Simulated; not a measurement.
# H-type MoSSe bilayer (3R stacking) in a perpendicular field

Wanted: the out-of-plane response of the H-type MoSSe bilayer (3R stacking). A positive field points along +c.

Program: an electronic-structure code. Level of theory: plane-wave DFT, PBE-D3(BJ), built-in PAW. Results are calculated unless marked as measured.

## Step 1: Starting point

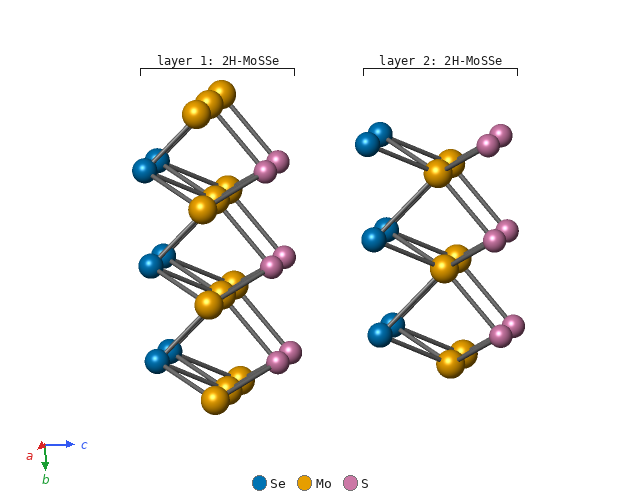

Start, viewed from the side, with the c axis across the page; selenium blue, molybdenum orange, sulfur pink. 2×3×1 cells are drawn. Bonds to atoms that aren't drawn are left out. Some periodic images of atoms are drawn too.

The cell holds 6 atoms: 2 Se, 2 Mo and 2 S. Cell: a = 3.250 Å, b = 3.250 Å, c = 50.636 Å, α = 90.0°, β = 90.0°, γ = 120.0°. Regions: layer 1: 2H-MoSSe, 3 atoms (1 Se, 1 Mo and 1 S); layer 2: 2H-MoSSe, 3 atoms (1 Se, 1 Mo and 1 S). Vacuum lies along c.

## Step 2: Relaxing the slab

The starting cell is a guess, so the in-plane lattice and the atoms are relaxed first, with the slab cut off from its images along the normal.

File input.yaml:

```yaml
crystal:
  lattice:
    - [3.25, 0.0, 0.0]
    - [-1.625, 2.8145825623, 0.0]
    - [0.0, 0.0, 50.6361427554]
  atoms:
    - { symbol: Se, position: [0.3333333333, 0.6666666667, 0.4028742888] }
    - { symbol: Mo, position: [0.0, 0.0, 0.4385884125] }
    - { symbol: S, position: [0.3333333333, 0.6666666667, 0.469883172] }
    - { symbol: Se, position: [0.6666666667, 0.3333333333, 0.530116828] }
    - { symbol: Mo, position: [0.3333333333, 0.6666666667, 0.5658309517] }
    - { symbol: S, position: [0.6666666667, 0.3333333333, 0.5971257112] }
  periodic: [true, true, false]
kpoints:
  mp_grid: { grid: [12, 12, 1] }
hamiltonian:
  xc: pbe
  dispersion: d3bj
scf:
  occupations: { method: fermi_dirac, width: 0.05 }
  convergence: { dr2_threshold: 1.0e-09 }
relax:
  f_tol: 0.004
  max_steps: 90
  cell: {}
output:
  write_potential: true
  write_density: true
  volumetric_format: npy
```

On the command line:

```
$ dft run input.yaml --threads 4 --pin off --max-ram 8192MiB --backend cpu --events-out ev --progress --plain --runs-dir out
```

Numbers of over 12 decimals in the logs are rounded to 6 here.

Log:

```text
Warning: relax.cell: scf.convergence.dr2_threshold = 1e-9 eV is looser than the 1.5248839739e-10 eV advised for a relaxation that steers and ends on the stress (1e-10 eV for each atom of the cell: 6, times the square of relax.cell.stress_2d_tol = 0.05 N/m over 19.8 Å (the atoms' height at the walk's start and 5 Å past either face), 2.521e-2 GPa, over a crystal's default 0.05). What an SCF threshold leaves in a stress goes as its square root, and in the free energy as the threshold itself, and one threshold admits the most on a small cell: [figures from the program's tests cut] Set scf.convergence.dr2_threshold to 1.5248839739e-10 eV or tighter. [rest of the remark cut]
Engine: dft, aarch64-unknown-linux-gnu
Pseudopotentials: kind: paw
Pseudopotential: Se, paw, valence charge 16, recommended cutoff 420 eV (normal), Se.paw
Pseudopotential: Mo, paw, valence charge 14, recommended cutoff 420 eV (normal), Mo.paw
Pseudopotential: S, paw, valence charge 6, recommended cutoff 420 eV (normal), S.paw
Functional definition: PBE
  parameter kappa = 0.804
  parameter beta = 0.066725
  exchange = pbe_x(kappa = kappa, mu = beta*pi^2/3)
  correlation = pbe_c(beta = beta)
Crystal: 6 atoms, lattice volume = 463.189 Å³
Basis set: ecut = 420 eV, 9229 PW (Γ), exchange–correlation on 48×48×720 points (8 copies of the dense FFT grid, shifted against one another)
Bands: 44, of which v1, the nominal top of the filled ones, is band 36 counted from 1 (35 counted from 0)
Symmetry: 6 space group operations
Space group: P3m1 (ITA 156), of the structure as read, at distance tolerance 7.7e-5 Å
k-points: 19 of 144 (time reversal used)
Non-local potential: Se, projectors of the file, l = 0: 2, l = 1: 2, l = 2: 3, l = 3: 1
Non-local potential: Mo, projectors of the file, l = 0: 3, l = 1: 2, l = 2: 2, l = 3: 1
Non-local potential: S, projectors of the file, l = 0: 2, l = 1: 2, l = 2: 2
PAW form: soft (Blöchl's): semilocal exchange-correlation on the pseudo side does not see the compensation charge
PAW one-centre angular grid: Se, 590 points (default); XC on 64 Gauss nodes
PAW one-centre angular grid: Mo, 590 points (default); XC on 64 Gauss nodes
PAW one-centre angular grid: S, 110 points (default); XC on 64 Gauss nodes
Initial density: superposition of atomic densities (neutral atoms: chi_scale 0, normalization atom), corrected by the library's trained network
Initial wavefunctions: pseudopotential atomic-orbital guess
Functional: x = pbe(κ = 0.804, μ = 0.219515), c = pbe(β = 0.066725)
SCF iter   1: F=—  HF=-22660.998520 eV  |F-HF|=—  |Δ(HF+E_count)|=         —  Δρ=3.49e-3  dr2=2.96e-1  ethr=1.77e-3  ⟨swp⟩=15.9  Hψ=5179  notcnv=0
preconditioner: auto → Resta (q_TF=auto, 2.001 Å⁻¹)  ε∞=2.9  [insulator: Δε(μ)=0.882 eV  Ē_g=7.559 eV  σ=0.050 eV  W_gap=1.00  n_scr=32 (ndim 8)  ℏωp=10.4 eV  f_vac=0.733  D(μ)=0.00/eV (n_scr^D=0)  ε∞_Penn≈2.9  vacuum switching on, ρ_ref=4.1e-3 e/Å³]
SCF iter   2: F=—  HF=-22661.040425 eV  |F-HF|=—  |Δ(HF+E_count)|=   4.19e-2  Δρ=4.23e-3  dr2=7.73e-1  ethr=4.11e-4  ⟨swp⟩=4.3  Hψ=1800  notcnv=0  defer=34  recentre
SCF iter   3: F=—  HF=-22660.984320 eV  |F-HF|=—  |Δ(HF+E_count)|=   5.61e-2  Δρ=1.74e-3  dr2=2.06e-2  ethr=4.11e-4  ⟨swp⟩=3.6  Hψ=1457  notcnv=0  defer=32
SCF iter   4: F=—  HF=-22660.988287 eV  |F-HF|=—  |Δ(HF+E_count)|=   3.97e-3  Δρ=5.18e-4  dr2=6.56e-3  ethr=2.86e-5  ⟨swp⟩=3.2  Hψ=1669  notcnv=0  defer=22
SCF iter   5: F=—  HF=-22660.987954 eV  |F-HF|=—  |Δ(HF+E_count)|=   3.32e-4  Δρ=2.11e-4  dr2=7.39e-4  ethr=9.11e-6  ⟨swp⟩=2.7  Hψ=1118  notcnv=0  defer=22
SCF iter   6: F=—  HF=-22660.987949 eV  |F-HF|=—  |Δ(HF+E_count)|=   4.81e-6  Δρ=1.39e-4  dr2=9.17e-5  ethr=1.03e-6  ⟨swp⟩=3.2  Hψ=1357  notcnv=0  defer=22
SCF iter   7: F=—  HF=-22660.987995 eV  |F-HF|=—  |Δ(HF+E_count)|=   4.58e-5  Δρ=8.72e-5  dr2=8.60e-5  ethr=1.27e-7  ⟨swp⟩=3.1  Hψ=1695  notcnv=0  defer=22
SCF iter   8: F=—  HF=-22660.987999 eV  |F-HF|=—  |Δ(HF+E_count)|=   4.10e-6  Δρ=1.85e-5  dr2=1.58e-6  ethr=1.20e-7  ⟨swp⟩=2.6  Hψ=1132  notcnv=0  defer=22
SCF iter   9: F=—  HF=-22660.987867 eV  |F-HF|=—  |Δ(HF+E_count)|=   1.32e-4  Δρ=1.37e-5  dr2=2.45e-6  ethr=2.20e-9  ⟨swp⟩=3.7  Hψ=1966  notcnv=0  defer=22
SCF iter  10: F=—  HF=-22660.987867 eV  |F-HF|=—  |Δ(HF+E_count)|=   1.64e-7  Δρ=6.04e-6  dr2=4.15e-7  ethr=2.20e-9  ⟨swp⟩=2.8  Hψ=1261  notcnv=0  defer=22
SCF iter  11: F=—  HF=-22660.987867 eV  |F-HF|=—  |Δ(HF+E_count)|=   2.16e-8  Δρ=2.13e-6  dr2=2.73e-8  ethr=5.77e-10  ⟨swp⟩=2.9  Hψ=1600  notcnv=0  defer=22
SCF iter  12: F=—  HF=-22660.987867 eV  |F-HF|=—  |Δ(HF+E_count)|=   3.15e-8  Δρ=7.93e-7  dr2=8.96e-9  ethr=3.79e-11  ⟨swp⟩=3.3  Hψ=1563  notcnv=0  defer=22
SCF iter  13: F=—  HF=-22660.987867 eV  |F-HF|=—  |Δ(HF+E_count)|=   2.53e-9  Δρ=4.17e-7  dr2=4.22e-9  ethr=1.24e-11  ⟨swp⟩=2.8  Hψ=1189  notcnv=0  defer=22
SCF iter  14: F=-22660.987867 eV  HF=-22660.987867 eV  |F-HF|=9.46e-11  |Δ(HF+E_count)|=  8.77e-10  Δρ=2.19e-7  dr2=9.06e-10  ethr=1.39e-12  ⟨swp⟩=10.3  Hψ=6452  notcnv=0
SCF 1 converged in 14 iterations: F = -22660.987867 eV  dr2 = 9.06e-10
  greatest PAW one-centre occupation: 1.000 electrons in one spin orbital (limit 2), on the Se atom at site 3 (counted from 0), in its partial waves of l = 2
relax step   1: F+E_penalty+E_count = -22660.98786695 eV  Δ(F+E_penalty+E_count) = +0.000e0 eV  max|allowed force component| = 1.541e0 eV/Å  Δτ_max = 0.0000 Å  P = -8.235 N/m  Ω = 463.189 Å³  fix = [c, alpha, beta]  reactions: c -0.000 N/m  (14 SCF iters, accepted)
Crystal: 6 atoms, lattice volume = 457.413 Å³
Basis set: ecut = 420 eV, 9073 PW (Γ), exchange–correlation on 48×48×720 points (8 copies of the dense FFT grid, shifted against one another)
Initial density: handed on by an earlier stage of this run
Initial wavefunctions: those handed on with the density
iter 1 solved again at ethr=3.87e-4 eV; its pass at ethr=3.10e-3 eV (dr2=2.79e-1 eV) is discarded
SCF iter   1: F=—  HF=-22661.042246 eV  |F-HF|=—  |Δ(HF+E_count)|=         —  Δρ=6.45e-3  dr2=2.86e-1  ethr=3.87e-4  ⟨swp⟩=2.2  Hψ=5562  notcnv=0
preconditioner: auto → Resta (q_TF=auto, 2.005 Å⁻¹)  ε∞=2.6  [insulator: Δε(μ)=0.470 eV  Ē_g=8.115 eV  σ=0.050 eV  W_gap=0.98  n_scr=32 (ndim 8)  ℏωp=10.4 eV  f_vac=0.741  D(μ)=0.01/eV (n_scr^D=0)  ε∞_Penn≈2.6  vacuum switching on, ρ_ref=4.8e-3 e/Å³]
SCF iter   2: F=—  HF=-22661.023097 eV  |F-HF|=—  |Δ(HF+E_count)|=   1.91e-2  Δρ=4.35e-3  dr2=1.90e-1  ethr=3.87e-4  ⟨swp⟩=3.7  Hψ=1653  notcnv=0
SCF iter   3: F=—  HF=-22660.996348 eV  |F-HF|=—  |Δ(HF+E_count)|=   2.67e-2  Δρ=2.09e-3  dr2=1.58e-2  ethr=2.64e-4  ⟨swp⟩=2.7  Hψ=1319  notcnv=0  defer=28
[...]
SCF iter   7: F=—  HF=-22661.263941 eV  |F-HF|=—  |Δ(HF+E_count)|=   3.93e-5  Δρ=8.38e-5  dr2=1.35e-4  ethr=7.42e-7  ⟨swp⟩=2.9  Hψ=1122  notcnv=0  defer=23
SCF iter   8: F=—  HF=-22661.263919 eV  |F-HF|=—  |Δ(HF+E_count)|=   2.13e-5  Δρ=2.89e-5  dr2=4.93e-6  ethr=1.87e-7  ⟨swp⟩=3.9  Hψ=1939  notcnv=0  defer=23
SCF iter   9: F=—  HF=-22661.263758 eV  |F-HF|=—  |Δ(HF+E_count)|=   1.62e-4  Δρ=1.96e-5  dr2=3.67e-6  ethr=6.85e-9  ⟨swp⟩=3.4  Hψ=1656  notcnv=0  defer=23
SCF iter  10: F=—  HF=-22661.263758 eV  |F-HF|=—  |Δ(HF+E_count)|=   1.61e-7  Δρ=5.77e-6  dr2=1.77e-7  ethr=5.10e-9  ⟨swp⟩=2.8  Hψ=1181  notcnv=0  defer=23
SCF iter  11: F=—  HF=-22661.263758 eV  |F-HF|=—  |Δ(HF+E_count)|=   2.15e-7  Δρ=2.32e-6  dr2=2.39e-8  ethr=2.45e-10  ⟨swp⟩=3.3  Hψ=1856  notcnv=0  defer=23
SCF iter  12: F=—  HF=-22661.263758 eV  |F-HF|=—  |Δ(HF+E_count)|=   4.67e-8  Δρ=1.03e-6  dr2=3.52e-8  ethr=3.31e-11  ⟨swp⟩=3.3  Hψ=1820  notcnv=0  defer=23
SCF iter  13: F=—  HF=-22661.263758 eV  |F-HF|=—  |Δ(HF+E_count)|=  1.46e-11  Δρ=6.07e-7  dr2=9.21e-9  ethr=3.31e-11  ⟨swp⟩=3.1  Hψ=1327  notcnv=0  defer=23
SCF iter  14: F=-22661.263758 eV  HF=-22661.263758 eV  |F-HF|=8.37e-10  |Δ(HF+E_count)|=  4.87e-10  Δρ=2.53e-7  dr2=4.52e-10  ethr=1.39e-12  ⟨swp⟩=11.3  Hψ=6847  notcnv=0
SCF 3 converged in 14 iterations: F = -22661.263758 eV  dr2 = 4.52e-10
relax step   3: F+E_penalty+E_count = -22661.26375779 eV  Δ(F+E_penalty+E_count) = -2.674e-1 eV  max|allowed force component| = 2.185e-1 eV/Å  Δτ_max = 0.1922 Å  P = -0.680 N/m  Ω = 453.180 Å³  energy of the carried Pulay correction = +2.841e-4 eV  fix = [c, alpha, beta]  reactions: c -0.000 N/m  (14 SCF iters, accepted)
[...]
relax step   4: F+E_penalty+E_count = -22661.26623616 eV  Δ(F+E_penalty+E_count) = -2.478e-3 eV  max|allowed force component| = 9.486e-2 eV/Å  Δτ_max = 0.0991 Å  P = +0.042 N/m  Ω = 453.682 Å³  energy of the carried Pulay correction = +2.697e-4 eV  fix = [c, alpha, beta]  reactions: c +0.000 N/m  (13 SCF iters, accepted)
[...]
relax step   5: F+E_penalty+E_count = -22661.26930028 eV  Δ(F+E_penalty+E_count) = -3.064e-3 eV  max|allowed force component| = 4.498e-2 eV/Å  Δτ_max = 0.0634 Å  P = -0.033 N/m  Ω = 454.133 Å³  energy of the carried Pulay correction = +2.568e-4 eV  fix = [c, alpha, beta]  reactions: c -0.000 N/m  (13 SCF iters, accepted)
[...]
relax step   6: F+E_penalty+E_count = -22661.26956444 eV  Δ(F+E_penalty+E_count) = -2.642e-4 eV  max|allowed force component| = 2.687e-3 eV/Å  Δτ_max = 0.0095 Å  P = +0.028 N/m  Ω = 453.666 Å³  energy of the carried Pulay correction = +2.702e-4 eV  fix = [c, alpha, beta]  reactions: c +0.000 N/m  (10 SCF iters, accepted)
Initial wavefunctions: pseudopotential atomic-orbital guess (no wavefunctions were taken with the density)
iter 1 solved again at ethr=1.09e-7 eV; its pass at ethr=3.10e-3 eV (dr2=7.81e-5 eV) is discarded
SCF iter   1: F=—  HF=-22661.269473 eV  |F-HF|=—  |Δ(HF+E_count)|=         —  Δρ=1.39e-5  dr2=1.29e-7  ethr=1.09e-7  ⟨swp⟩=6.4  Hψ=9748  notcnv=0
preconditioner: auto → Resta (q_TF=auto, 2.008 Å⁻¹)  ε∞=2.7  [insulator: Δε(μ)=0.876 eV  Ē_g=7.966 eV  σ=0.050 eV  W_gap=1.00  n_scr=32 (ndim 8)  ℏωp=10.5 eV  f_vac=0.742  D(μ)=0.00/eV (n_scr^D=0)  ε∞_Penn≈2.7  vacuum switching on, ρ_ref=4.6e-3 e/Å³]
SCF iter   2: F=—  HF=-22661.269276 eV  |F-HF|=—  |Δ(HF+E_count)|=   1.97e-4  Δρ=6.94e-6  dr2=3.21e-8  ethr=1.79e-10  ⟨swp⟩=4.5  Hψ=2307  notcnv=0
SCF iter   3: F=—  HF=-22661.269276 eV  |F-HF|=—  |Δ(HF+E_count)|=   2.75e-8  Δρ=1.64e-6  dr2=1.85e-8  ethr=4.46e-11  ⟨swp⟩=2.9  Hψ=1748  notcnv=0
SCF iter   4: F=—  HF=-22661.269276 eV  |F-HF|=—  |Δ(HF+E_count)|=   1.95e-9  Δρ=9.02e-7  dr2=2.06e-8  ethr=2.56e-11  ⟨swp⟩=3.1  Hψ=1344  notcnv=0
SCF iter   5: F=—  HF=-22661.269276 eV  |F-HF|=—  |Δ(HF+E_count)|=   1.16e-9  Δρ=4.46e-7  dr2=3.56e-9  ethr=2.56e-11  ⟨swp⟩=1.6  Hψ=1010  notcnv=0
SCF iter   6: F=-22661.269276 eV  HF=-22661.269276 eV  |F-HF|=2.58e-10  |Δ(HF+E_count)|=  3.13e-10  Δρ=1.43e-7  dr2=2.19e-10  ethr=1.39e-12  ⟨swp⟩=13.1  Hψ=6918  notcnv=0
SCF 7 converged in 6 iterations: F = -22661.269276 eV  dr2 = 2.19e-10
relax step   7: F+E_penalty+E_count = -22661.26927610 eV  Δ(F+E_penalty+E_count) = +2.883e-4 eV  max|allowed force component| = 2.730e-3 eV/Å  Δτ_max = 0.0000 Å  P = +0.031 N/m  Ω = 453.666 Å³  fix = [c, alpha, beta]  reactions: c +0.000 N/m  stress off target by 3.11e-2 N/m on what of the cell is left free  SCF on the basis re-selected at this cell (its energy is not comparable with the rows above)  (6 SCF iters)
basis re-selected at this cell: Δ(F+E_penalty+E_count) = +2.883e-4 eV, ΔP = +0.003 N/m vs the last step (what re-selecting the basis moved, of the pressure what is left beyond the Pulay correction that the steps carried, after the strain that the cell walked since its last selection, with what the two solves' SCF thresholds leave and, on support functions, any second-order correction that the steps lacked; it is no m [...]
SCF converged after 6 iterations
Free energy (F): -22661.269276 eV
Harris-Foulkes:  -22661.269276 eV  (|F-HF|=2.58e-10)
Internal energy: -22661.269269 eV  (E = F + TS)
E sigma→0 (E₀):  -22661.269272 eV
Entropy (-TS):   -0.000007 eV (-0.001 meV/atom)
Fermi energy:    -4.714437 eV
--- Per-component energies (eV) ---
  E_band       = -2194.391736
  E_kinetic    = 1336.681179
  E_local      = -469355.008106  (includes V_loc(G=0)·N_el)
  E_nonlocal   = -848.844045
  E_hartree    = 233682.407492
  E_xc         = -771.877576
  E_vxc        = -832.374109  (∫ρ·V_xc dr)
  E_paw        = -11425.589850  (= ΣΔE_a)
  E_vpaw       = 140.337965  (= ΣTr[D̂ρ^β])
  E_aug_tail   = -0.001118  (compensation charges beyond the density's cutoff)
  E_ewald      = 224723.333909
  E_disp       = -2.371153  (pairwise vdW)
  E_smearing   = -0.000007  (= −TS)
  E_closure    = -0.000000  (closes the sum)
  Σ components = -22661.269276   (vs F -22661.269276, Δ=0.00e0)
--- Forces (eV/Å), atoms counted from 1 ---
  atom   1  Se     0.00000000    -0.00000000     0.00075711
  atom   2  Mo    -0.00000000    -0.00000000    -0.00151163
  atom   3  S      0.00000000    -0.00000000     0.00273062
  atom   4  Se     0.00000000    -0.00000000    -0.00082576
  atom   5  Mo    -0.00000000     0.00000000    -0.00222098
  atom   6  S      0.00000000    -0.00000000     0.00107458
  max |Σ_I F_I| component: 3.94e-6 eV/Å
--- 2D stress c σ (N/m, compression-positive) ---
        0.031095      -0.000000      -0.000000
       -0.000000       0.031095      -0.000000
       -0.000000      -0.000000       0.000000
  P = ½ c Tr σ = 0.0311 N/m
--- Band table (eV; the first three rows and the last of 19) ---
  k-point 0: bands = [... 32 lower, -6.4962, -6.4962, -5.7409, -5.1119, -3.0558, -3.0558, -2.6857, -2.6857, ... 4 higher]
  k-point 1: bands = [... 32 lower, -6.6353, -6.5036, -5.7082, -5.2493, -3.1999, -3.0519, -2.9838, -2.7412, ... 4 higher]
  k-point 2: bands = [... 32 lower, -6.8696, -6.5912, -5.9268, -5.6142, -3.7421, -3.3178, -3.2206, -2.8714, ... 4 higher]
  k-point 18: bands = [... 32 lower, -7.8970, -7.5382, -5.8988, -5.3494, -4.2360, -3.6726, -3.1503, -2.5763, ... 4 higher]
  the weakly bound empty levels are not read free of the cell's end (no_gap_told)
--- Relaxed structure (6 steps of the walk, 6 accepted, 1 SCFs on fresh bases) ---
  F+E_penalty+E_count = -22661.26927610 eV   max|allowed force component| = 2.730e-3 eV/Å   (the final SCF, on the basis selected at the relaxed cell)
  cell:  # Å, volume = 453.6659 Å³
    - [3.216418, -2.4855774177246232e-18, 0]
    - [-1.608209, 2.785500, 0]
    - [0, 0, 50.6361427554]
  atoms:
    - { symbol: Se, position: [0.333333, 0.666667, 0.407320] }
    - { symbol: Mo, position: [-2.1378002887963433e-17, -3.392348130790114e-17, 0.441081] }
    - { symbol: S, position: [0.333333, 0.666667, 0.471299] }
    - { symbol: Se, position: [0.666667, 0.333333, 0.529004] }
    - { symbol: Mo, position: [0.333333, 0.666667, 0.562722] }
    - { symbol: S, position: [0.666667, 0.333333, 0.592994] }
```

The job ended after 90 s (4 threads of Arm Neoverse V1, shared host; peak memory 1 GiB; 5.9 min of CPU time).

Relaxation path:

```csv
step,energy less that of the first step (eV),largest force component (eV/Å),volume (Å³)
1,0.0000,1.5410,463.19
2,-0.0085,2.1664,457.41
3,-0.2759,0.2185,453.18
4,-0.2784,0.0949,453.68
5,-0.2814,0.0450,454.13
6,-0.2817,0.0027,453.67
7*,-0.2814,0.0027,453.67
```

Relaxation steps marked * repeat the geometry before them on a plane-wave basis chosen anew for their cell, so energy and pressure can jump there.

Forces are held to the 6 operations that the run works with; a distortion that breaks them can't arise in this run.

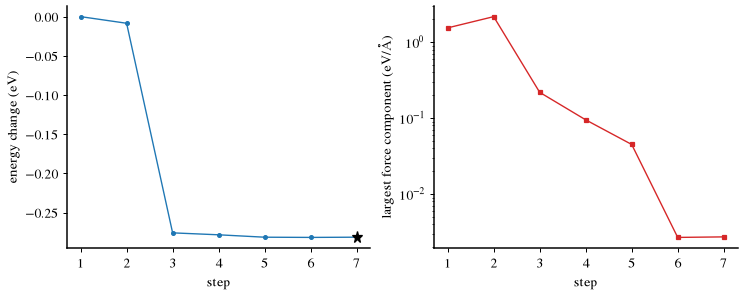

Energy and largest force along the relaxation. Stars mark steps on a basis chosen anew.

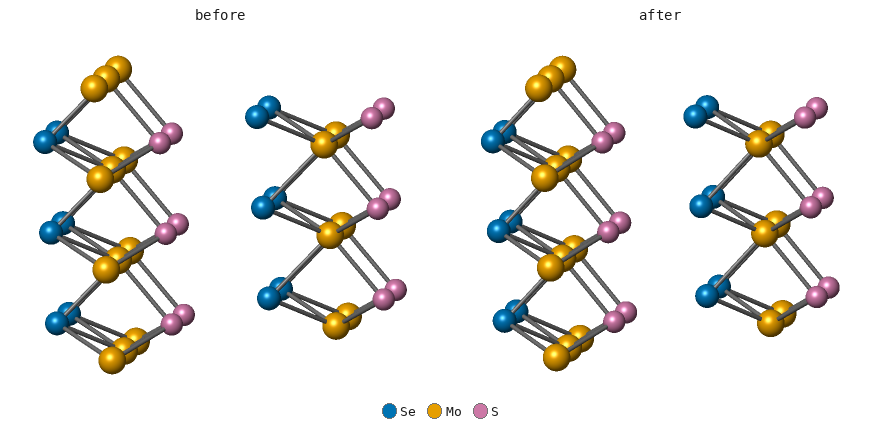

Before and after, at one scale. Bonds to atoms that aren't drawn are left out.

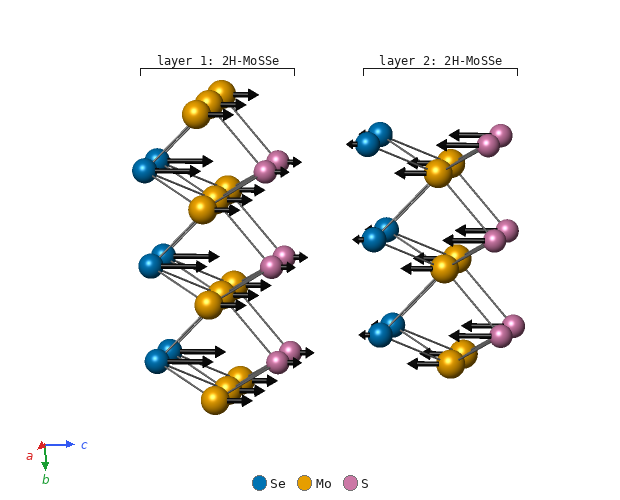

Displacements in the relaxation, exaggerated, measured against the changing cell; the longest in the cell stands for 0.23 Å. Bonds to atoms that aren't drawn are left out. 2×3×1 cells are drawn. Some periodic images of atoms are drawn too.

```csv
cell as run,before,after,change
a (Å),3.250,3.216,-1.0 %
b (Å),3.250,3.216,-1.0 %
```

The atoms that moved most (Å, along periodic axes as changes of fractional coordinates times the final cell, across vacuum about the mean position):

```csv
atom,dx,dy,dz,length
Se1,0.000,0.000,0.225,0.225
S6,0.000,0.000,-0.209,0.209
Mo5,0.000,0.000,-0.157,0.157
Mo2,0.000,0.000,0.126,0.126
S3,0.000,0.000,0.072,0.072
Se4,0.000,0.000,-0.056,0.056
```

The relaxed structure:

```xyz
6
Lattice="3.2164 0.0000 0.0000 -1.6082 2.7855 0.0000 0.0000 0.0000 50.6361" Properties=species:S:1:pos:R:3
Se    0.0000    1.8570   20.6251
Mo    0.0000    0.0000   22.3346
S     0.0000    1.8570   23.8648
Se    1.6082    0.9285   26.7867
Mo    0.0000    1.8570   28.4941
S     1.6082    0.9285   30.0269
```

The lattice constant a goes from 3.250 to 3.216 Å.

(Continued in part 2 of 3.)

[Logs are printed without paths, hosts, clocks, repeated set-up lines and the standing remarks that a program may print on its own settings, such as how far it seeks lower states.]

[Hosts, paths, dates, database ids (printed as entryN), source tags and the programs' standing remarks are cut or masked in the printed files.]

[Maps of the electrostatic potential energy from the program leave out the sawtooth potential of an applied field or a dipole correction, so their vacuum need not be flat; planar profiles and work functions include it.]
